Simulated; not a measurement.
# Doped leads and a thin layer: AgCl/CaS, part 2 of 3

Wanted: conductance against doping for AgCl/CaS. The lead is AgCl rock salt(001) and the layer set into it CaS rock salt(001), on a common net of side 3.967 Å (+0.0 % and -1.8 % against typed lattice constants near PBE's). Layer spacings come from each crystal relaxed along the normal on that net, and the joins take the mean spacing. The first steps treat the bulk crystals alone.

PBE DFT, plane waves, PAW files (the session's first sound run).

So far. Step 3 (Band edges, strain -0.0175, crystal CaS rock salt(001)): The searched edges give 2.31 eV, as on the mesh.

**4. Relaxing along the normal, strain 0, crystal AgCl rock salt(001)**

System of this step: AgCl. It takes space group Fm-3m (No. 225, cubic). The conventional cell has a = 5.610 Å, b = 5.610 Å, c = 5.610 Å, α = 90.00°, β = 90.00°, γ = 90.00°. Cl has 6 Ag at 2.80 to 2.81 Å nearest. Nearest to Ag lie 6 Cl at 2.80 to 2.81 Å. Farther neighbours and most contacts between anions are not listed.

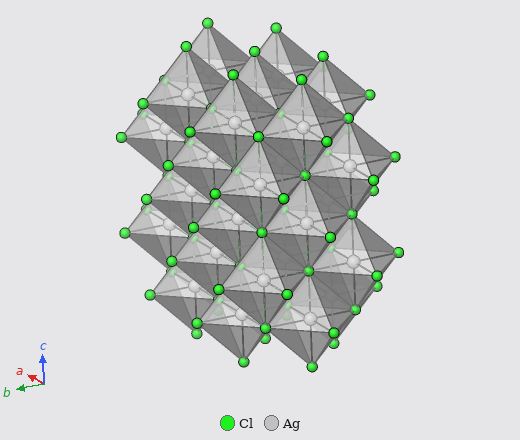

The cell of this step (chlorine green, silver light grey). 2×1×2 conventional cells are drawn. Some periodic images of atoms are drawn too.

The crystal is held to the common net and relaxed along the normal.

input.yaml reads:

```yaml
crystal:
  lattice:
    - [3.967, 0.0, 0.0]
    - [0.0, 3.967, 0.0]
    - [0.0, 0.0, 5.6098703586]
  atoms:
    - { symbol: Cl, position: [0.0, 0.0, 0.0] }
    - { symbol: Ag, position: [0.5, 0.5, 0.0] }
    - { symbol: Cl, position: [0.5, 0.5, 0.5] }
    - { symbol: Ag, position: [0.0, 0.0, 0.5] }
kpoints:
  mp_grid: { grid: [6, 6, 4] }
scf:
  occupations: { method: fixed }
  max_iter: 120
hamiltonian:
  xc: pbe
output: {}
relax:
  f_tol: 0.01
  max_steps: 40
  cell: { fix: [a, b, angles] }
```

Command:

```sh
$ dft run input.yaml --threads 4 --pin off --max-ram 16384MiB --backend cpu --events-out ev --progress --plain --runs-dir out
```

Numbers of over 12 decimals in the logs are rounded to 6 here.

Log:

```text
[...]
Crystal: 4 atoms, lattice volume = 88.283 Å³
Basis set: ecut = 420 eV, 1715 PW (Γ), exchange–correlation on 54×54×80 points (8 copies of the dense FFT grid, shifted against one another)
Bands: 32, of which v1, the nominal top of the filled ones, is band 26 counted from 1 (25 counted from 0)
Symmetry: 32 space group operations
[...]
k-points: 30 of 144
[...]
SCF iter   1: F=—  HF=-17341.795219 eV  |F-HF|=—  |Δ(HF+E_count)|=         —  Δρ=4.30e-4  dr2=8.93e-5  ethr=1.77e-3  ⟨swp⟩=4.0  Hψ=2942  notcnv=0  defer=116
[...]
SCF iter   3: F=—  HF=-17341.796901 eV  |F-HF|=—  |Δ(HF+E_count)|=   4.67e-5  Δρ=7.14e-5  dr2=2.90e-6  ethr=4.17e-8  ⟨swp⟩=2.5  Hψ=1547  notcnv=0  defer=90
automatic band count: iteration 3 solves 31 bands in place of 32: the levels show a gap, and the empty bands left out lie too high to hold charge; the band table lists the bands solved (type scf.n_extra_bands for more)
SCF iter   4: F=—  HF=-17341.796905 eV  |F-HF|=—  |Δ(HF+E_count)|=   3.67e-6  Δρ=3.67e-5  dr2=8.30e-7  ethr=5.58e-9  ⟨swp⟩=2.0  Hψ=1622  notcnv=0  defer=90
[...]
SCF iter   6: F=-17341.796906 eV  HF=-17341.796906 eV  |F-HF|=6.84e-9  |Δ(HF+E_count)|=   1.65e-7  Δρ=1.55e-6  dr2=2.55e-9  ethr=1.73e-10  ⟨swp⟩=2.0  Hψ=3060  notcnv=0
SCF 1 converged in 6 iterations: F = -17341.796906 eV  dr2 = 2.55e-9
[...]
relax step   1: F+E_penalty+E_count = -17341.79690625 eV  Δ(F+E_penalty+E_count) = +0.000e0 eV  max|allowed force component| = 6.252e-29 eV/Å  Δτ_max = 0.0000 Å  P = +0.035 GPa  Ω = 88.283 Å³  fix = [a, b, alpha, beta, gamma]  reactions: a +0.037, b +0.037 GPa  (6 SCF iters, dr2 threshold 1.00e-7 eV, accepted)
[...]
SCF iter   5: F=-17341.796906 eV  HF=-17341.796906 eV  |F-HF|=6.55e-11  |Δ(HF+E_count)|=  7.28e-11  Δρ=3.17e-7  dr2=3.38e-11  ethr=1.00e-12  ⟨swp⟩=4.0  Hψ=3108  notcnv=0
SCF 2 converged in 5 iterations: F = -17341.796906 eV  dr2 = 3.38e-11
relax step   2: F+E_penalty+E_count = -17341.79690626 eV  Δ(F+E_penalty+E_count) = -1.241e-9 eV  max|allowed force component| = 6.769e-29 eV/Å  Δτ_max = 0.0000 Å  P = +0.035 GPa  Ω = 88.283 Å³  fix = [a, b, alpha, beta, gamma]  reactions: a +0.037, b +0.037 GPa  stress off target by 3.08e-2 GPa on what of the cell is left free  SCF on the basis re-selected at this cell (its energy is not comparable with the rows above)  (5 SCF iters)
basis re-selected at this cell: Δ(F+E_penalty+E_count) = -1.241e-9 eV, ΔP = -0.000 GPa vs the last step (what re-selecting the basis moved, of the pressure what is left beyond the Pulay correction that the steps carried, after the strain that the cell walked since its last selection, with what the two solves' SCF thresholds leave and, on support functions, any second-order correction that the steps lacked; it is no m [...]
SCF converged after 5 iterations
Free energy (F): -17341.796906 eV
[...]
Internal energy: -17341.796906 eV  (E = F + TS)
E sigma→0 (E₀):  -17341.796906 eV
Fermi energy:    7.532250 eV
[...]
--- Stress (GPa, compression-positive) ---
        0.037125       0.000000       0.000000
        0.000000       0.037125       0.000000
        0.000000       0.000000       0.030796
  P = ⅓ Tr σ = 0.0350 GPa (0.350 kbar)
--- Relaxed structure (1 steps of the walk, 1 accepted, 1 SCFs on fresh bases) ---
[...]
cell:  # Å, volume = 88.2830 Å³
    - [3.967, 0.0, 0.0]
    - [0.0, 3.967, 0.0]
    - [0.0, 0.0, 5.6098703586]
  atoms:
    - { symbol: Cl, position: [0.0, 0.0, 0.0] }
    - { symbol: Ag, position: [0.5, 0.5, 0.0] }
    - { symbol: Cl, position: [0.5, 0.5, 0.5] }
    - { symbol: Ag, position: [0.0, 0.0, 0.5] }
```

It took 2 s on 4 threads of Arm Neoverse V2, shared host; peak memory 0.4 GiB.

Little changed from the start: no atom moved by 0.005 Å and no cell edge by 0.1 %.

Numbers from this step:

| Property | Result |
| --- | --- |
| free energy | -17341.7969 eV |
| Fermi energy | 7.532 eV |
| pressure | 0.03502 GPa |

**5. Band edges, strain 0, crystal AgCl rock salt(001)**

The band edges of the next crystal.

input.yaml, the sections that differ from step 4:

```yaml
kpoints:
  mp_grid: { grid: [6, 6, 6] }
  band_path: { path: [VBM, CBM], npoints: 24 }
output:
  eigenvalues: true
checkpoint:
  write: AgCl.run
  compress: false
  write_wavefunctions: false
# crystal, scf, hamiltonian: as in step 4
# relax: removed
```

Log:

```text
[...]
Crystal: 4 atoms, lattice volume = 88.283 Å³
Basis set: ecut = 420 eV, 1715 PW (Γ)
Bands: 32, of which v1, the nominal top of the filled ones, is band 26 counted from 1 (25 counted from 0)
Symmetry: 32 space group operations
[...]
k-points: 40 of 216
[...]
SCF iter   1: F=—  HF=-17341.795255 eV  |F-HF|=—  |Δ(HF+E_count)|=         —  Δρ=4.30e-4  dr2=8.93e-5  ethr=1.77e-3  ⟨swp⟩=4.0  Hψ=3921  notcnv=0  defer=157
[...]
SCF iter   6: F=-17341.796888 eV  HF=-17341.796888 eV  |F-HF|=6.86e-9  |Δ(HF+E_count)|=   1.62e-7  Δρ=1.56e-6  dr2=2.54e-9  ethr=1.71e-10  ⟨swp⟩=6.5  Hψ=5552  notcnv=0
SCF 1 converged in 6 iterations: F = -17341.796888 eV  dr2 = 2.54e-9
[...]
SCF converged after 6 iterations
Free energy (F): -17341.796888 eV
[...]
Internal energy: -17341.796888 eV  (E = F + TS)
E sigma→0 (E₀):  -17341.796888 eV
Fermi energy:    7.532222 eV
[...]
--- Band table (eV; the first three rows and the last of 40) ---
  k-point 0: bands = [... 22 lower, 5.4359, 5.6687, 5.6687, 5.7319, 8.4545, 9.9643, 15.5495, 16.0608, ... 2 higher]
  k-point 1: bands = [... 22 lower, 5.7215, 5.7215, 5.9059, 5.9063, 8.9181, 10.1935, 15.6308, 15.7149, ... 2 higher]
  k-point 2: bands = [... 22 lower, 5.8202, 5.8202, 6.1675, 6.1836, 9.9878, 10.7596, 14.9808, 15.8795, ... 2 higher]
  k-point 39: bands = [... 22 lower, 5.6690, 5.6690, 6.4299, 6.4299, 11.6804, 11.6804, 15.3910, 15.3910, ... 2 higher]
```

The job ended after 4.9 s (4 threads; peak memory 0.38 GiB; 18 s of CPU time).

This step gave:

* gap on the k-mesh: 0.9223 eV
* gap on path: 0.9223 eV, by band count; negative where bands overlap
* edge places on path: 0, 0.9699 1/A along the path

Electronic bands along the path, in eV, zero at the Fermi level (highest filled level under fixed occupations); v1 is the highest filled band, c1 the lowest empty one:

```csv
point,v4,v3,v2,v1,c1,c2,c3,c4
VBM,0.00,0.00,0.00,0.00,4.33,4.33,6.35,6.35
CBM,-2.10,-1.86,-1.86,-1.80,0.92,2.43,8.02,8.53
```

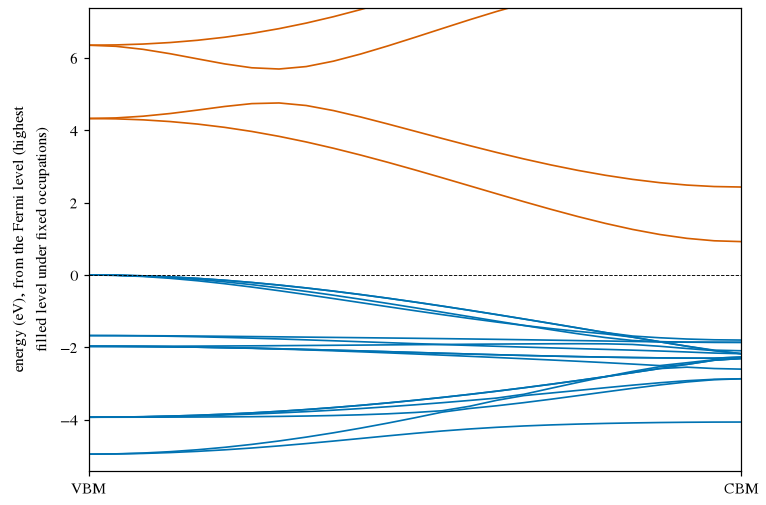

Electronic bands along the path; lines of filled and empty bands in two colours.

The searched edges give 0.922 eV, as on the mesh.

**6. Conductance between doped leads, carrier density 1e21 holes a cm³**

This step: PBE DFT, plane waves, PAW files; ballistic transmission by layer matching, the first crystal as both leads.

System of this step: AgCl (8) / CaS (2). The cell holds 20 atoms: 8 Cl, 8 Ag, 2 S and 2 Ca. Cell: a = 3.967 Å, b = 3.967 Å, c = 28.192 Å, α = 90.0°, β = 90.0°, γ = 90.0°. Regions: 0: AgCl, 16 atoms (8 Cl and 8 Ag); 1: CaS, 4 atoms (2 S and 2 Ca). The structure's axis is c. The cell carries charge +0.44366.

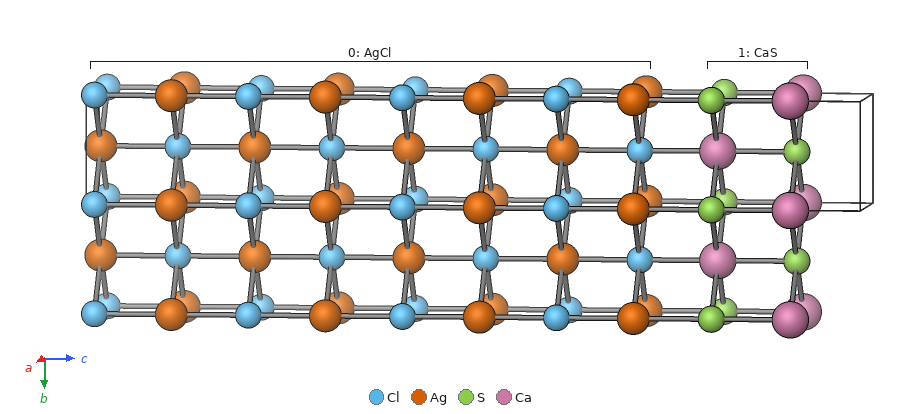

The cell of this step (chlorine blue, silver orange, sulfur green, calcium pink). 1×2×1 cells are drawn. Some periodic images of atoms are drawn too.

A background charge fills the lead's band edge, with occupations at 300 K and a denser mesh for the small Fermi surface.

input.yaml reads:

```yaml
crystal:
  lattice:
    - [3.967, 0.0, 0.0]
    - [0.0, 3.967, 0.0]
    - [0.0, 0.0, 28.191939243]
  atoms:
    - { symbol: Cl, position: [0.0, 0.0, 0.0] }
    - { symbol: Ag, position: [0.5, 0.5, 0.0] }
    - { symbol: Cl, position: [0.5, 0.5, 0.0994942262] }
    - { symbol: Ag, position: [0.0, 0.0, 0.0994942262] }
    - { symbol: Cl, position: [0.0, 0.0, 0.1989884523] }
    - { symbol: Ag, position: [0.5, 0.5, 0.1989884523] }
    - { symbol: Cl, position: [0.5, 0.5, 0.2984826785] }
    - { symbol: Ag, position: [0.0, 0.0, 0.2984826785] }
    - { symbol: Cl, position: [0.0, 0.0, 0.3979769047] }
    - { symbol: Ag, position: [0.5, 0.5, 0.3979769047] }
    - { symbol: Cl, position: [0.5, 0.5, 0.4974711309] }
    - { symbol: Ag, position: [0.0, 0.0, 0.4974711309] }
    - { symbol: Cl, position: [0.0, 0.0, 0.596965357] }
    - { symbol: Ag, position: [0.5, 0.5, 0.596965357] }
    - { symbol: Cl, position: [0.5, 0.5, 0.6964595832] }
    - { symbol: Ag, position: [0.0, 0.0, 0.6964595832] }
    - { symbol: S, position: [0.0, 0.0, 0.797218244] }
    - { symbol: Ca, position: [0.5, 0.5, 0.797218244] }
    - { symbol: S, position: [0.5, 0.5, 0.8992413393] }
    - { symbol: Ca, position: [0.0, 0.0, 0.8992413393] }
total_charge: 0.44366
kpoints:
  mp_grid: { grid: [12, 12, 3] }
scf:
  occupations: { method: fermi_dirac, width: 0.02585 }
  max_iter: 120
hamiltonian:
  xc: pbe
output:
  eigenvalues: true
  transmission: { leads: [[6, 8]], kmesh: [24, 24] }
  write_potential: true
  write_density: true
  volumetric_format: npy
```

Log:

```text
[...]
Crystal: 20 atoms, lattice volume = 443.659 Å³
Basis set: ecut = 420 eV, 8719 PW (Γ)
Bands: 144, of which v1, the nominal top of the filled ones, is band 120 counted from 1 (119 counted from 0)
Symmetry: 16 space group operations
[...]
k-points: 56 of 432
[...]
SCF iter   1: F=—  HF=-74817.348277 eV  |F-HF|=—  |Δ(HF+E_count)|=         —  Δρ=8.77e-3  dr2=2.94e0  ethr=1.77e-3  ⟨swp⟩=6.6  Hψ=29647  notcnv=0  defer=445
[...]
SCF iter  13: F=-74817.023183 eV  HF=-74817.023183 eV  |F-HF|=4.76e-8  |Δ(HF+E_count)|=   8.20e-8  Δρ=2.19e-6  dr2=5.38e-8  ethr=4.17e-11  ⟨swp⟩=10.3  Hψ=34090  notcnv=0
SCF 1 converged in 13 iterations: F = -74817.023183 eV  dr2 = 5.38e-8
[...]
transmission: 337 of 3367 steps passed
transmission: 678 of 3367 steps passed
[...]
transmission: 3367 of 3367 steps passed
Second SCF, for the conductance: iteration 1, dr2 8.177e-5 eV
Second SCF, for the conductance: iteration 2, dr2 6.155e-6 eV
Second SCF, for the conductance: iteration 3, dr2 2.832e-6 eV
Second SCF, for the conductance: iteration 4, dr2 1.179e-6 eV
Second SCF, for the conductance: iteration 5, dr2 6.111e-7 eV
Second SCF, for the conductance: iteration 6, dr2 1.951e-7 eV
Second SCF, for the conductance: iteration 7, dr2 4.380e-8 eV
transmission: 337 of 3367 steps passed
transmission: 678 of 3367 steps passed
[...]
transmission: 3367 of 3367 steps passed
SCF converged after 13 iterations
Free energy (F): -74817.023183 eV
[...]
Internal energy: -74817.003510 eV  (E = F + TS)
E sigma→0 (E₀):  -74817.013347 eV
Entropy (-TS):   -0.019673 eV (-0.984 meV/atom)
Fermi energy:    7.218167 eV
[...]
--- Band table (eV; the first three rows and the last of 56) ---
  k-point 0: bands = [... 116 lower, 6.8037, 6.8037, 7.2069, 7.2069, 8.3675, 8.9999, 9.3984, 9.7961, ... 20 higher]
  k-point 1: bands = [... 116 lower, 6.8037, 6.8037, 7.2069, 7.2069, 8.4175, 8.8380, 9.6200, 9.7968, ... 20 higher]
  k-point 2: bands = [... 116 lower, 6.7413, 6.7575, 6.9960, 7.1346, 8.5791, 9.1303, 9.5253, 9.9451, ... 20 higher]
  k-point 55: bands = [... 116 lower, 6.2481, 6.2481, 6.3994, 6.3994, 9.8392, 9.8392, 10.1458, 10.1458, ... 20 higher]
--- Transmission ---
  basis      : 137 plane waves across, 37 finite elements along
  points     : 91, standing for a mesh of 24 x 24
  filling    : by a second SCF (7 iterations) under fermi_dirac of width 0.025852 eV on a mesh of 24 x 24 x 4, whose Fermi level is 7.216787 eV
  energies   : 21 from -0.258520 to 0.258520 eV about the Fermi level, 0.025852 eV apart; the leads are filled to 0.000000 eV, and channels, transmission and decay are at 0.000000 eV
  crystal 0  : Cl1Ag1, at the sites [6, 8], period 2.8049 Å, over 22.44 Å; its Hamiltonian steps by up to 30.4 meV: too much for a lead, lay more layers or, if its atoms are ordered, name the step of that order
    offset         : up to 0.0000 Å between an atom of the period and one for which it stands
    filled         : 11.1 meV under the level at which it is neutral
    channels       : 2.777778e-1 a spin
    conductance    : 1.6350e14 S/m² at 300 K; may be off by some 0.1 % by where its bands' edges are placed, 9.2 % from the k-mesh, 18.2 % from the distance to neutral
    slowest decay  : 0.0055 /Å at (0.3333, 0.1667)
  junction   : crystal 0 to crystal 0, 9.88 to 35.27 Å
    transmission   : 6.619722e-2 a spin
    conductance    : 4.0738e13 S/m² at 300 K (3.9727e13 on every other point, 4.0528e13 on every other energy)
    error estimate : 0.5 % from the energy spacing and 2.0 % from band edges of the leads and from resonances (wavevectors taken as independent; lower de), 15.8 % from the k-mesh, 29011.8 % from the steps of its leads' Hamiltonians or their offsets (lay more layers), 20.8 % from the distance to neutral
    resistance     : 1.8430e-2 Ω µm² beyond half of each lead's own
```

Run time: 15 min. Hardware: 4 threads; peak memory 9.1 GiB.

This step gave:

```
free energy                                   : -74817.0232 eV
Fermi energy                                  : 7.218 eV
transmission at the Fermi level, one spin     : 0.06620
lead channels at the Fermi level, one spin    : 0.2778
step of the lead's Hamiltonian over a period  : 30.4 meV
ballistic conductance of the lower lead       : 1.64e14 S/m²
junction conductance                          : 4.07e13 S/m²
error estimates by source, in the log's order : 0.5, 2, 15.8, 29012, 20.8 %
resistance-area product beyond the leads      : 0.01843 Ω um²
```

One spin. The transmission, zone mean by energy, zero at the Fermi level of the second SCF:

```csv
energy (eV),"transmission, zone mean"
-0.259,0.333
-0.233,0.339
-0.207,0.352
-0.181,0.338
-0.155,0.323
-0.129,0.315
-0.103,0.269
-0.078,0.233
-0.052,0.183
-0.026,0.129
0.000,0.0662
0.026,0.0171
0.052,0
0.078,0
0.103,0
0.129,0
0.155,0
0.181,0
0.207,0
0.233,0
0.259,0
```

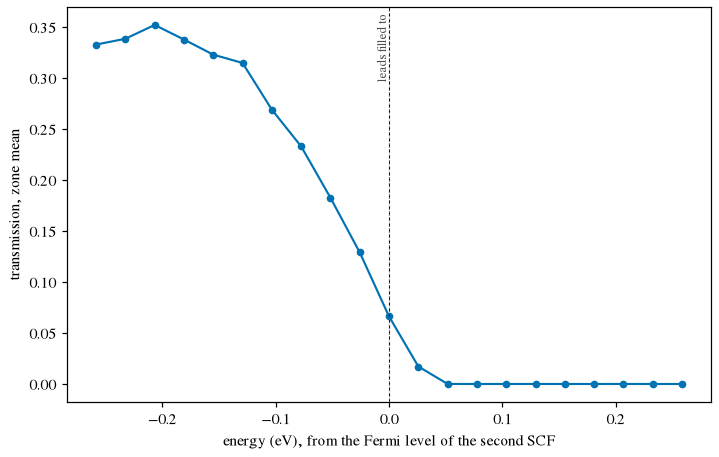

Transmission, zone mean against energy.

One spin. The open channels, zone mean by energy, zero at the Fermi level of the second SCF:

| energy (eV) | open channels, zone mean |
| --- | --- |
| -0.259 | 1.19 |
| -0.233 | 1.14 |
| -0.207 | 1.15 |
| -0.181 | 1.06 |
| -0.155 | 0.986 |
| -0.129 | 0.958 |
| -0.103 | 0.875 |
| -0.078 | 0.722 |
| -0.052 | 0.722 |
| -0.026 | 0.514 |
| 0.000 | 0.278 |
| 0.026 | 0.125 |
| 0.052 | 0 |
| 0.078 | 0 |
| 0.103 | 0 |
| 0.129 | 0 |
| 0.155 | 0 |
| 0.181 | 0 |
| 0.207 | 0 |
| 0.233 | 0 |
| 0.259 | 0 |

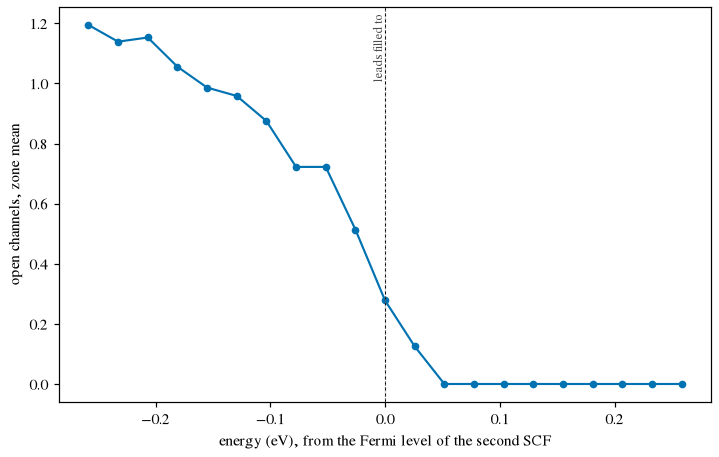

Open channels, zone mean against energy.

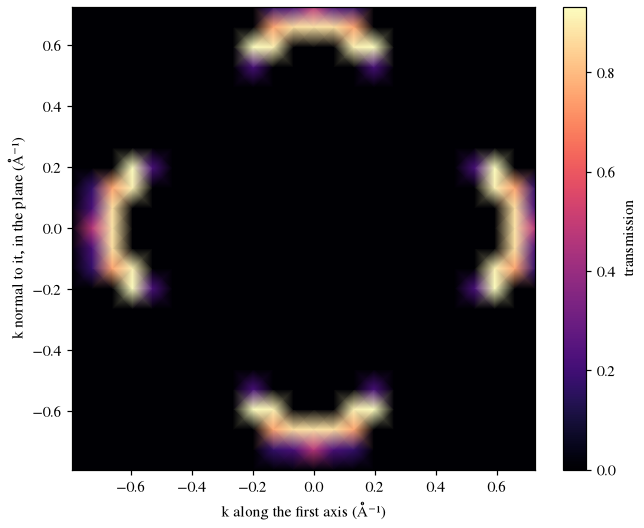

Transmission over k1 and k2. At 0.0000 eV from the Fermi level.

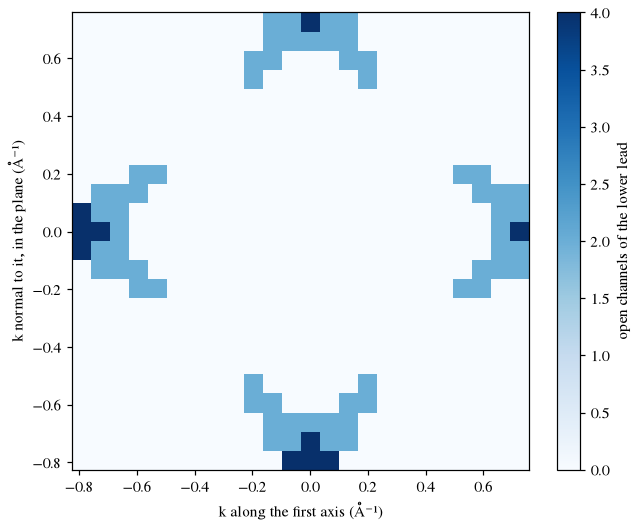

Open channels of the lower lead over k1 and k2. At 0.0000 eV from the Fermi level.

G = 4.1e13 S/m² (1/G = 0.0245 Ω µm²). The largest error estimate is 29012 %, from the leads' potential steps. In the worse lead the potential repeats within 30 meV, which the program flags as too much for a lead, so the lead is short or a field runs through it.

(Part 2 of 3 ends here.)

[Logs are printed without paths, hosts, clocks, repeated set-up lines and the standing remarks that a program may print on its own settings, such as how far it seeks lower states.]

[Hosts, paths, dates, database ids (printed as entryN), source tags and the programs' standing remarks are cut or masked in the printed files.]
